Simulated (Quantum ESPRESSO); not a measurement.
# Carriers in InP (4H polytype, cell built by hand), part 2 of 7

Aim: where do the bands of InP (4H polytype, cell built by hand) have their extrema, how heavy are electrons and holes, and what Seebeck coefficient follows?

Quantum ESPRESSO 7.5; DFT PBEsol, scalar-relativistic, plane waves, GBRV ultrasoft pseudopotentials.

So far, gap on the ground-state mesh (eV): step 2 (a first look on a coarse mesh) 0.606.

### 3. Relaxation

Band edges move by tens of meV for each per cent of volume, so cell and ions are relaxed before anything is read from the bands.

relax.in reads:

```
&CONTROL
  calculation   = 'vc-relax'
  prefix        = 'x'
  outdir        = './tmp'
  pseudo_dir    = './pseudo'
  tprnfor       = .true.
  tstress       = .true.
  forc_conv_thr = 2.0d-05
  etot_conv_thr = 1.0d-07
  nstep         = 40
/
&SYSTEM
  ibrav       = 0
  nat         = 8
  ntyp        = 2
  ecutwfc     = 40.0
  ecutrho     = 240.0
  occupations = 'fixed'
  nbnd        = 38
/
&ELECTRONS
  conv_thr         = 1.0d-11
  mixing_beta      = 0.7
  electron_maxstep = 100
/
&IONS
/
&CELL
  press_conv_thr = 0.1
/
ATOMIC_SPECIES
 In    114.8180  In.upf
 P      30.9738  P.upf
CELL_PARAMETERS angstrom
     4.150000000    0.000000000    0.000000000
    -2.075000000    3.594005000    0.000000000
     0.000000000    0.000000000   13.553843000
ATOMIC_POSITIONS crystal
 In     0.666667000   0.333333000   0.000000000
 In     0.000000000   0.000000000   0.250000000
 In     0.333333000   0.666667000   0.500000000
 In     0.000000000   0.000000000   0.750000000
 P      0.666667000   0.333333000   0.187500000
 P      0.000000000   0.000000000   0.437500000
 P      0.333333000   0.666667000   0.687500000
 P      0.000000000   0.000000000   0.937500000
K_POINTS automatic
 6 6 2 0 0 0
```

Started as:

```console
$ OMP_NUM_THREADS=1 mpirun -n 4 pw.x -nk 4 -in relax.in > relax.out
```

Output:

```text
[banner, memory and clock lines left out]
Program PWSCF v.7.5

     Message from routine setup:
     using ibrav=0 with symmetry is DISCOURAGED, use correct ibrav instead

     G-vector sticks info

     bravais-lattice index     =            0
     lattice parameter (alat)  =       7.8424  a.u.
     unit-cell volume          =    1364.2244 (a.u.)^3
     number of atoms/cell      =            8
     number of atomic types    =            2
     number of electrons       =        72.00
     number of Kohn-Sham states=           38
     kinetic-energy cutoff     =      40.0000  Ry
     charge density cutoff     =     240.0000  Ry
     scf convergence threshold =      1.0E-11
     mixing beta               =       0.7000
     number of iterations used =            8  plain     mixing
     energy convergence thresh.=      1.0E-07
     force convergence thresh. =      2.0E-05
     press convergence thresh. =      1.0E-01
     Exchange-correlation= SLA  PW   PSX  PSC
                           (   1   4  10   8   0   0   0)
     nstep                     =           40

     celldm(1)=   7.842363  celldm(2)=   0.000000  celldm(3)=   0.000000
     celldm(4)=   0.000000  celldm(5)=   0.000000  celldm(6)=   0.000000

     crystal axes: (cart. coord. in units of alat)
               a(1) = (   1.000000   0.000000   0.000000 )
               a(2) = (  -0.500000   0.866025   0.000000 )
               a(3) = (   0.000000   0.000000   3.265986 )

     reciprocal axes: (cart. coord. in units 2 pi/alat)
               b(1) = (  1.000000  0.577350 -0.000000 )
               b(2) = (  0.000000  1.154701  0.000000 )
               b(3) = (  0.000000 -0.000000  0.306186 )

     PseudoPot. # 1 for In read from file:
     ./pseudo/In.upf
     Pseudo is Ultrasoft + core correction, Zval = 13.0
     Using radial grid of  889 points,  6 beta functions with:
                l(1) =   0
                l(2) =   0
                l(3) =   1
                l(4) =   1
                l(5) =   2
                l(6) =   2
     Q(r) pseudized with  6 coefficients,  rinner =    1.400   1.400   1.400
                                                       1.400   1.400

     PseudoPot. # 2 for P  read from file:
     ./pseudo/P.upf
     Pseudo is Ultrasoft + core correction, Zval =  5.0
     Using radial grid of  903 points,  6 beta functions with:
                l(1) =   0
                l(2) =   0
                l(3) =   1
                l(4) =   1
                l(5) =   2
                l(6) =   2
     Q(r) pseudized with  8 coefficients,  rinner =    1.300   1.300   1.300
                                                       1.300   1.300

     atomic species   valence    mass     pseudopotential
     In               13.00   114.81800     In( 1.00)
     P                 5.00    30.97380     P ( 1.00)

     12 Sym. Ops. (no inversion) found ( 6 have fractional translation)

   Cartesian axes

     site n.     atom                  positions (alat units)
         1        In     tau(   1) = (   0.5000005   0.2886748   0.0000000  )
         2        In     tau(   2) = (   0.0000000   0.0000000   0.8164966  )
         3        In     tau(   3) = (  -0.0000005   0.5773505   1.6329931  )
         4        In     tau(   4) = (   0.0000000   0.0000000   2.4494897  )
         5        P      tau(   5) = (   0.5000005   0.2886748   0.6123724  )
         6        P      tau(   6) = (   0.0000000   0.0000000   1.4288690  )
         7        P      tau(   7) = (  -0.0000005   0.5773505   2.2453656  )
         8        P      tau(   8) = (   0.0000000   0.0000000   3.0618621  )

     number of k points=    14
                       cart. coord. in units 2pi/alat
        k(    1) = (   0.0000000   0.0000000   0.0000000), wk =   0.0277778
        k(    2) = (   0.0000000   0.0000000  -0.1530931), wk =   0.0277778
        k(    3) = (   0.0000000   0.1924501   0.0000000), wk =   0.1666667
        k(    4) = (   0.0000000   0.1924501  -0.1530931), wk =   0.1666667
        k(    5) = (   0.0000000   0.3849002   0.0000000), wk =   0.1666667
        k(    6) = (   0.0000000   0.3849002  -0.1530931), wk =   0.1666667
        k(    7) = (   0.0000000  -0.5773503   0.0000000), wk =   0.0833333
        k(    8) = (   0.0000000  -0.5773503  -0.1530931), wk =   0.0833333
        k(    9) = (   0.1666667   0.2886752   0.0000000), wk =   0.1666667
        k(   10) = (   0.1666667   0.2886752  -0.1530931), wk =   0.1666667
        k(   11) = (   0.1666667   0.4811253   0.0000000), wk =   0.3333333
        k(   12) = (   0.1666667   0.4811253  -0.1530931), wk =   0.3333333
        k(   13) = (   0.3333333   0.5773503   0.0000000), wk =   0.0555556
        k(   14) = (   0.3333333   0.5773503  -0.1530931), wk =   0.0555556

     Dense  grid:    85741 G-vectors     FFT dimensions: (  40,  40, 128)

     Smooth grid:    46555 G-vectors     FFT dimensions: (  32,  32, 108)

     Initial potential from superposition of free atoms

     starting charge      65.9994, renormalised to      72.0000
     Starting wfcs are   52 randomized atomic wfcs

     per-process dynamical memory:    77.7 Mb

     Self-consistent Calculation

     iteration #  1     ecut=    40.00 Ry     beta= 0.70
     Davidson diagonalization with overlap
     ethr =  1.00E-02,  avg # of iterations =  3.1

     total energy              =    -589.83559170 Ry
     estimated scf accuracy    <       9.95313220 Ry

     iteration #  2     ecut=    40.00 Ry     beta= 0.70
     Davidson diagonalization with overlap
     ethr =  1.00E-02,  avg # of iterations =  2.2

     total energy              =    -593.80767149 Ry
     estimated scf accuracy    <       5.21044100 Ry

     iteration #  3     ecut=    40.00 Ry     beta= 0.70
     Davidson diagonalization with overlap
     ethr =  7.24E-03,  avg # of iterations =  2.0

     total energy              =    -594.73976854 Ry
     estimated scf accuracy    <       0.06609114 Ry

     iteration #  4     ecut=    40.00 Ry     beta= 0.70
     Davidson diagonalization with overlap
     ethr =  9.18E-05,  avg # of iterations =  4.1

     total energy              =    -594.76978051 Ry
     estimated scf accuracy    <       0.00364282 Ry

     iteration #  5     ecut=    40.00 Ry     beta= 0.70
     Davidson diagonalization with overlap
     ethr =  5.06E-06,  avg # of iterations =  9.5

     total energy              =    -594.77088723 Ry
     estimated scf accuracy    <       0.00158938 Ry

     iteration #  6     ecut=    40.00 Ry     beta= 0.70
     Davidson diagonalization with overlap
     ethr =  2.21E-06,  avg # of iterations =  4.1

     total energy              =    -594.77103560 Ry
[...]
12 Sym. Ops. (no inversion) found ( 6 have fractional translation)

   Cartesian axes

     site n.     atom                  positions (alat units)
         1        In     tau(   1) = (   0.4987339   0.2879435  -0.0000891  )
         2        In     tau(   2) = (   0.0000000  -0.0000000   0.8161835  )
         3        In     tau(   3) = (  -0.0000005   0.5758880   1.6317019  )
         4        In     tau(   4) = (   0.0000000  -0.0000000   2.4479745  )
         5        P      tau(   5) = (   0.4987339   0.2879435   0.6126769  )
         6        P      tau(   6) = (   0.0000000   0.0000000   1.4268631  )
         7        P      tau(   7) = (  -0.0000005   0.5758880   2.2444680  )
         8        P      tau(   8) = (   0.0000000  -0.0000000   3.0586542  )

     number of k points=    14
                       cart. coord. in units 2pi/alat
        k(    1) = (   0.0000000   0.0000000   0.0000000), wk =   0.0277778
        k(    2) = (  -0.0000000  -0.0000000  -0.1532059), wk =   0.0277778
[...]
k(    7) = (  -0.0000000  -0.5788166  -0.0000000), wk =   0.0833333
        k(    8) = (  -0.0000000  -0.5788166  -0.1532059), wk =   0.0833333
        k(    9) = (   0.1670899   0.2894083   0.0000000), wk =   0.1666667
        k(   10) = (   0.1670899   0.2894083  -0.1532059), wk =   0.1666667
        k(   11) = (   0.1670899   0.4823472   0.0000000), wk =   0.3333333
        k(   12) = (   0.1670899   0.4823472  -0.1532059), wk =   0.3333333
        k(   13) = (   0.3341799   0.5788166   0.0000000), wk =   0.0555556
        k(   14) = (   0.3341799   0.5788166  -0.1532059), wk =   0.0555556

     Dense  grid:    85129 G-vectors     FFT dimensions: (  40,  40, 128)

     Smooth grid:    46423 G-vectors     FFT dimensions: (  32,  32, 108)

     Initial potential from superposition of free atoms

     starting charge      65.9994, renormalised to      72.0000
     Starting wfcs are   52 randomized atomic wfcs

     per-process dynamical memory:    83.9 Mb

     Self-consistent Calculation

[...]
c_bands:  1 eigenvalues not converged
     c_bands:  1 eigenvalues not converged
     c_bands:  1 eigenvalues not converged
[...]
total energy              =    -594.77091604 Ry
[...]
iteration # 10     ecut=    40.00 Ry     beta= 0.70
     Davidson diagonalization with overlap
     ethr =  3.18E-10,  avg # of iterations =  5.7

     total energy              =    -594.77091626 Ry
     estimated scf accuracy    <       0.00000008 Ry

     iteration # 11     ecut=    40.00 Ry     beta= 0.70
     Davidson diagonalization with overlap
     ethr =  1.15E-10,  avg # of iterations =  2.2

     total energy              =    -594.77091626 Ry
     estimated scf accuracy    <          8.5E-09 Ry

     iteration # 12     ecut=    40.00 Ry     beta= 0.70
     Davidson diagonalization with overlap
     ethr =  1.18E-11,  avg # of iterations =  4.1

     total energy              =    -594.77091627 Ry
     estimated scf accuracy    <          5.1E-09 Ry

     iteration # 13     ecut=    40.00 Ry     beta= 0.70
     Davidson diagonalization with overlap
     ethr =  7.06E-12,  avg # of iterations =  2.0

     total energy              =    -594.77091627 Ry
     estimated scf accuracy    <          5.9E-10 Ry

     iteration # 14     ecut=    40.00 Ry     beta= 0.70
     Davidson diagonalization with overlap
     ethr =  8.22E-13,  avg # of iterations =  4.1

     total energy              =    -594.77091627 Ry
     estimated scf accuracy    <          2.5E-12 Ry

     iteration # 15     ecut=    40.00 Ry     beta= 0.70
     Davidson diagonalization with overlap
     ethr =  1.00E-13,  avg # of iterations =  4.3

     total energy              =    -594.77091627 Ry
     estimated scf accuracy    <          2.5E-12 Ry

     iteration # 16     ecut=    40.00 Ry     beta= 0.70
     Davidson diagonalization with overlap
     ethr =  1.00E-13,  avg # of iterations =  1.0

     total energy              =    -594.77091627 Ry
     estimated scf accuracy    <          3.1E-13 Ry

     iteration # 17     ecut=    40.00 Ry     beta= 0.70
     Davidson diagonalization with overlap
     ethr =  1.00E-13,  avg # of iterations =  1.0

     End of self-consistent calculation

          k = 0.0000 0.0000 0.0000 (  5769 PWs)   bands (ev):

[...]
k =-0.0000-0.0000-0.1532 (  5788 PWs)   bands (ev):

[...]
k = 0.0000 0.1929 0.0000 (  5757 PWs)   bands (ev):

[...]
k = 0.0000 0.1929-0.1532 (  5784 PWs)   bands (ev):

[...]
k = 0.0000 0.3859 0.0000 (  5776 PWs)   bands (ev):

[...]
k = 0.0000 0.3859-0.1532 (  5792 PWs)   bands (ev):

[...]
k =-0.0000-0.5788-0.0000 (  5818 PWs)   bands (ev):

[...]
k =-0.0000-0.5788-0.1532 (  5804 PWs)   bands (ev):

[...]
k = 0.1671 0.2894 0.0000 (  5784 PWs)   bands (ev):

[...]
k = 0.1671 0.2894-0.1532 (  5764 PWs)   bands (ev):

[...]
5.4277   5.4277   6.0175   6.0175   9.4078   9.4079

          k = 0.1671 0.4823 0.0000 (  5812 PWs)   bands (ev):

[...]
4.9484   5.0321   5.3081   5.4920   9.1201   9.3368

          k = 0.1671 0.4823-0.1532 (  5804 PWs)   bands (ev):

[...]
4.7460   4.7460   5.5562   5.5562   9.5154   9.5154

          k = 0.3342 0.5788 0.0000 (  5832 PWs)   bands (ev):

    -7.4069  -7.4034  -7.3998  -7.3997  -7.2116  -7.2116  -7.1870  -7.1842
    -7.1842  -7.1763  -7.1724  -7.1724  -7.1180  -7.1180  -7.1132  -7.1036
    -7.1014  -7.1014  -7.0858  -7.0857  -2.4069  -2.3698  -2.3698  -2.3668
     1.1687   1.3453   1.3453   1.6098   3.2079   3.2079   4.1120   4.1120
     4.3208   4.9445   4.9445   5.4626   9.4430  10.0439

          k = 0.3342 0.5788-0.1532 (  5826 PWs)   bands (ev):

    -7.4051  -7.4051  -7.3998  -7.3998  -7.2081  -7.2081  -7.1898  -7.1898
    -7.1820  -7.1820  -7.1701  -7.1701  -7.1184  -7.1184  -7.1080  -7.1080
    -7.1018  -7.1018  -7.0849  -7.0849  -2.3872  -2.3872  -2.3698  -2.3698
     1.3405   1.3405   1.3675   1.3675   3.3242   3.3242   3.8653   3.8654
     4.8633   4.8633   5.1230   5.1230   9.4065   9.4065

     highest occupied, lowest unoccupied level (ev):     6.9361    7.5706

!    total energy              =    -594.77091627 Ry
     estimated scf accuracy    <          2.2E-14 Ry

     The total energy is the sum of the following terms:
     one-electron contribution =    -222.82820398 Ry
     hartree contribution      =     160.12276473 Ry
     xc contribution           =    -173.16151843 Ry
     ewald contribution        =    -358.90395860 Ry

     convergence has been achieved in  17 iterations

     Forces acting on atoms (cartesian axes, Ry/au):

     atom    1 type  1   force =    -0.00000000   -0.00000000   -0.00000872
     atom    2 type  1   force =     0.00000000   -0.00000000    0.00001711
     atom    3 type  1   force =    -0.00000000   -0.00000000   -0.00000872
     atom    4 type  1   force =     0.00000000   -0.00000000    0.00001711
     atom    5 type  2   force =    -0.00000000   -0.00000000   -0.00002029
     atom    6 type  2   force =     0.00000000    0.00000000    0.00001190
     atom    7 type  2   force =     0.00000000    0.00000000   -0.00002029
     atom    8 type  2   force =     0.00000000    0.00000000    0.00001190

     Total force =     0.000043     Total SCF correction =     0.000000

     Computing stress (Cartesian axis) and pressure

          total   stress  (Ry/bohr**3)                   (kbar)     P=        0.14
   0.00000104   0.00000000  -0.00000000            0.15        0.00       -0.00
   0.00000000   0.00000104  -0.00000000            0.00        0.15       -0.00
   0.00000000   0.00000000   0.00000077            0.00        0.00        0.11

     XML data file, charge density, pseudopotentials, collected wavefunctions
```

It took 4.4 min on 4 MPI ranks of Arm Neoverse V2, shared host; peak memory 0.2 GiB.

Relaxation path:

```csv
step,energy less that of the first step (eV),largest force (eV/Å),volume (Å³)
1,0.0000,0.0554,202.16
2,-0.0010,0.0363,201.76
3,-0.0018,0.0176,201.18
4,-0.0019,0.0097,200.96
5,-0.0019,0.0066,200.95
6,-0.0019,0.0042,200.96
7,-0.0019,0.0018,200.97
8,-0.0019,0.0024,200.99
9,-0.0019,0.0020,200.99
10,-0.0019,0.0008,200.99
11,-0.0019,0.0006,200.99
12,-0.0019,0.0005,200.99
13,0.0028,0.0005,200.99
```

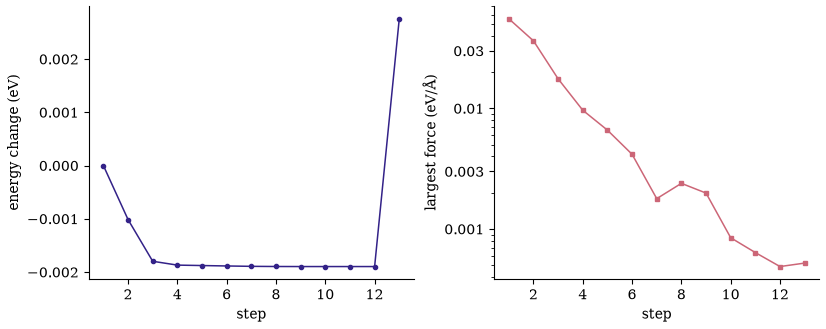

Energy and largest force along the relaxation.

```csv
"conventional cell, symmetrised",before,after,change
a (Å),4.150,4.139,-0.3 %
b (Å),4.150,4.139,-0.3 %
c (Å),13.554,13.544,-0.1 %
volume (Å³/atom),25.27,25.12,-0.6 %
```

Final coordinates:

```cif
data_structure
_symmetry_space_group_name_H-M 'P 1'
_symmetry_Int_Tables_number 1
_cell_length_a 4.1395
_cell_length_b 4.1395
_cell_length_c 13.5439
_cell_angle_alpha 90.000
_cell_angle_beta 90.000
_cell_angle_gamma 120.000
_cell_volume 200.99
loop_
_atom_site_label
_atom_site_type_symbol
_atom_site_fract_x
_atom_site_fract_y
_atom_site_fract_z
_atom_site_occupancy
In1 In 0.66667 0.33333 0.99997 1
In2 In 0.00000 0.00000 0.25009 1
In3 In 0.33333 0.66667 0.49997 1
In4 In 0.00000 0.00000 0.75009 1
P5 P 0.66667 0.33333 0.18773 1
P6 P 0.00000 0.00000 0.43721 1
P7 P 0.33333 0.66667 0.68773 1
P8 P 0.00000 0.00000 0.93721 1
```

This step gave:

- free energy: -8092.2706 eV
- energy per atom: -1011.5338 eV
- volume per atom: 25.12 Å³
- pressure: 0.01367 GPa
- gap on the ground-state mesh: 0.6345 eV

The cell shrank by 0.6 % in volume.

[end of part 2 of 7]

[Launcher and loader lines and one remark on files are left out of these logs.]

[Logs are printed without paths, hosts, clocks, repeated set-up lines and the standing remarks that a program may print on its own settings, such as how far it seeks lower states.]

[Hosts, paths, dates, database ids (printed as entryN), source tags and the programs' standing remarks are cut or masked in the printed files.]
